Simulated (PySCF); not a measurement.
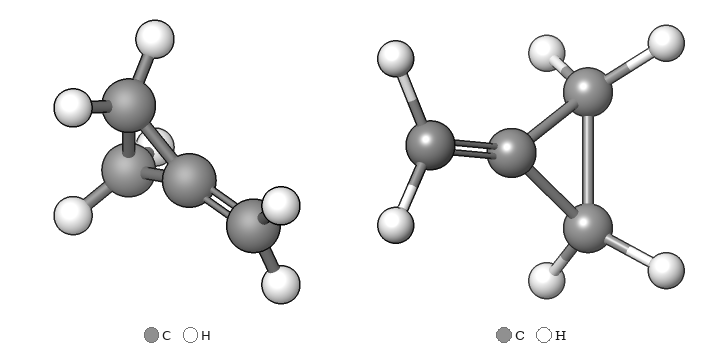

The same structure drawn twice, from different directions.

The computed structure is the end point of a PBE0-D3(BJ)/def2-SVP optimisation. No frequency run is at hand to confirm it as a minimum.

Description:

Formula C₄H₆. Its SMILES string is `C=C1CC1`. Independent rings (smallest set): 1 of 3 members. Among its groups: alkene. The point group is C2v. Coordination, clear cases only: 1 C trigonal planar.

Time and hardware: the PBE0-D3(BJ)/def2-SVP geometry optimisation behind this (10 atoms in its input) took 22 s on one thread (processor not recorded).
